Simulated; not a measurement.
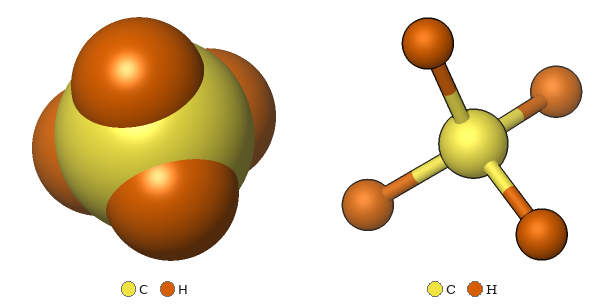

Two views of one molecule.

What does the picture show?

The molecule is CH₄. The point group is Td. Coordination: 1 C tetrahedral.

More results for the same structure follow; atom numbers are the same in all pictures, views and colours differ. The geometry was computed by an optimisation with PBE0-D4/def2-TZVP.

### Geometry

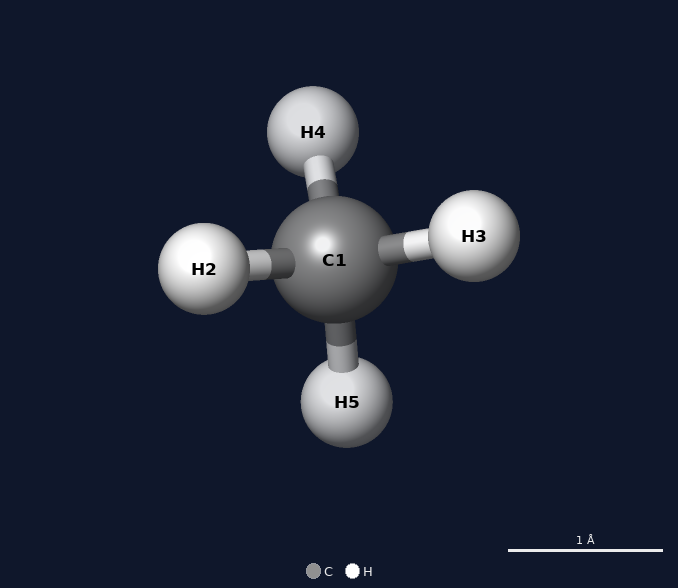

Atoms carry their numbers in the input.

Give the bond lengths.

| bond | length (Å) |
| --- | --- |
| C1–H2 | 1.090 |
| C1–H3 | 1.090 |
| C1–H4 | 1.090 |
| C1–H5 | 1.090 |

### Vibrations

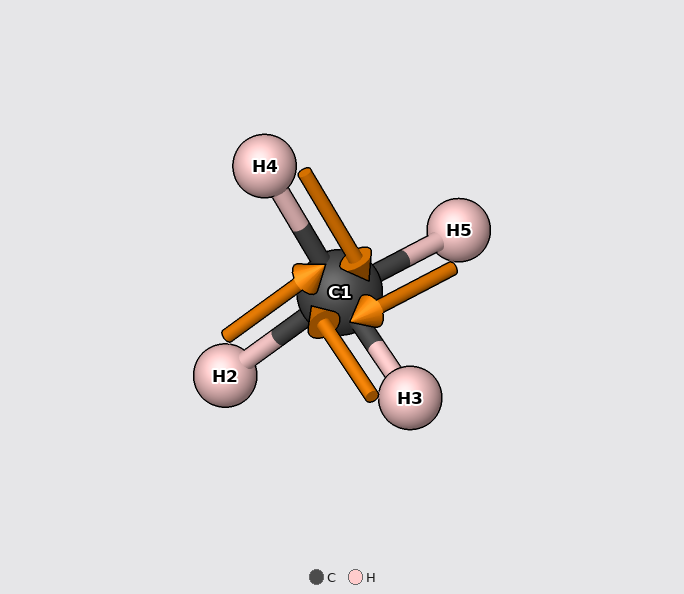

The arrows show one normal mode. Harmonic vibrations computed with RKS PBE0-D4/def2-TZVP at a stationary point of the same level.

**Describe the motion.**

Mostly in-phase stretching of 4 C–H bonds.

**Estimate its harmonic wavenumber.**

3047 cm⁻¹; it is mode 6 of 9 counted from the lowest.

### Charges

The questions are on Mulliken charges. Properties computed with RKS PBE0-D4/def2-TZVP.

Give the Mulliken charges atom by atom.

| atom | value (e) |
| --- | --- |
| C1 | −0.53 |
| H2 | 0.13 |
| H3 | 0.13 |
| H4 | 0.13 |
| H5 | 0.13 |

### Thermal motion

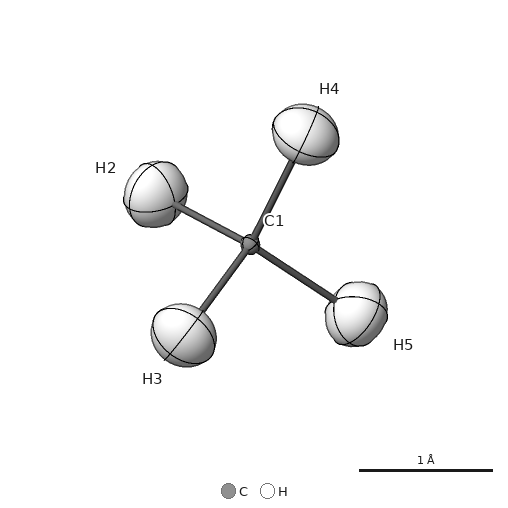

Displacement ellipsoids at the 50 % level, enlarged 2 times, from the internal vibrations of the free molecule (harmonic, no overall translation or rotation; no half-axis is drawn under 0.075 Å). Vibrations computed with RKS PBE0-D4/def2-TZVP. Temperature: 600 K.

**Which atom has the largest mean-square displacement?**

H2, H3, H4, H5, with U_eq = 0.0064 Å².

List U_eq and the three principal root-mean-square amplitudes for each kind of atom.

| atom | U_eq (Å²) | rms amplitudes (Å) |
| --- | --- | --- |
| C1 | 0.00022 | 0.015, 0.015, 0.015 |
| H2, H3, H4, H5 | 0.0064 | 0.071, 0.084, 0.084 |

Mulliken values depend strongly on the basis set and can even reverse the polarity of a bond.

Wall-clock times with 5 atoms in the input: PBE0-D4/def2-TZVP relaxation, 0.85 s; PBE0-D4/def2-TZVP vibrational analysis, 3.9 s. They ran on 4 threads of Arm Neoverse V1. Launch command: `dft run in.yaml --threads 4 --pin off --events-out ev --progress --plain --max-ram 9574MiB`. This isn't a like-for-like benchmark. The hosts were shared with other jobs. The program was a development build.
